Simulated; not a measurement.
# Sc3SnC: one candidate structure

Aim: relax Sc3SnC from this start, tetragonal perovskite type (P4mm, No. 99), and see where it ends.

Computed with an electronic-structure code (DFT PBE, scalar-relativistic, plane waves, PAW, unless a step's input says otherwise).

**1. The structure to begin with**

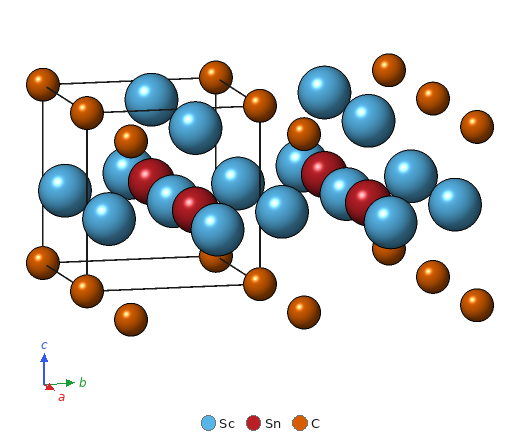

The starting structure, seen slightly off an axis (scandium blue, tin red, carbon orange). 2×2×1 cells are drawn. Atoms on the faces are drawn again on the opposite ones.

Structure file:

```xyz
5
Lattice="4.4006 0.0000 0.0000 0.0000 4.4006 0.0000 0.0000 0.0000 4.4557" Properties=species:S:1:pos:R:3 pbc="T T T"
Sc    2.2003    2.2003    4.3443
Sc    0.0000    2.2003    2.1610
Sc    2.2003    0.0000    2.1610
Sn    2.2003    2.2003    2.2947
C     0.0000    0.0000    0.0000
```

**2. Probe: one point at the start**

File input.yaml:

```yaml
crystal:
  lattice:
    - [4.4005812535, 0.0, 0.0]
    - [0.0, 4.4005812535, 0.0]
    - [0.0, 0.0, 4.455726382]
  atoms:
    - { symbol: Sc, position: [0.5, 0.5, 0.975] }
    - { symbol: Sc, position: [0.0, 0.5, 0.485] }
    - { symbol: Sc, position: [0.5, 0.0, 0.485] }
    - { symbol: Sn, position: [0.5, 0.5, 0.515] }
    - { symbol: C, position: [0.0, 0.0, 0.0] }
basis:
  ecutwfc: 420
kpoints:
  mp_grid: { grid: [4, 4, 4] }
hamiltonian:
  xc: pbe
scf:
  occupations: { method: gaussian, width: 0.1 }
  lower_state_search: "off"
output:
  forces: true
  stress: true
  eigenvalues: true
```

Run with:

```bash
dft run input.yaml --threads 1 --pin off --max-ram 2560MiB --backend cpu --events-out ev --progress --plain --runs-dir out
```

Log, shortened:

```text
[...]
SCF converged after 9 iterations
Free energy (F): -12666.592764 eV
[...]
E sigma→0 (E₀):  -12666.587623 eV
Entropy (-TS):   -0.010283 eV (-2.057 meV/atom)
Fermi energy:    12.533010 eV
[...]
--- Forces (eV/Å), atoms counted from 1 ---
  atom   1  Sc    -0.00000000     0.00000000    10.62385103
  atom   2  Sc    -0.00000000     0.00000000    -1.32008315
  atom   3  Sc     0.00000000     0.00000000    -1.32008315
  atom   4  Sn     0.00000000     0.00000000    -8.21922099
  atom   5  C      0.00000000     0.00000000     0.23554853
[...]
--- Stress (GPa, compression-positive) ---
       65.228149       0.000000       0.000000
        0.000000      65.228149       0.000000
        0.000000       0.000000      68.429020
  P = ⅓ Tr σ = 66.2951 GPa (662.951 kbar)
--- Band table (eV; the first three rows and the last of 18) ---
[...]
```

Wall time 5.2 s (1 thread of Arm Neoverse V2, shared host); peak memory 0.32 GiB.

The probe gives pressure 66.3 GPa, largest force 10.62 eV/Å, gap on this mesh none (metal). With stress or forces this large, a rough relaxation on a coarse mesh goes ahead of the careful one.

(Part 1 of 3 ends here.)
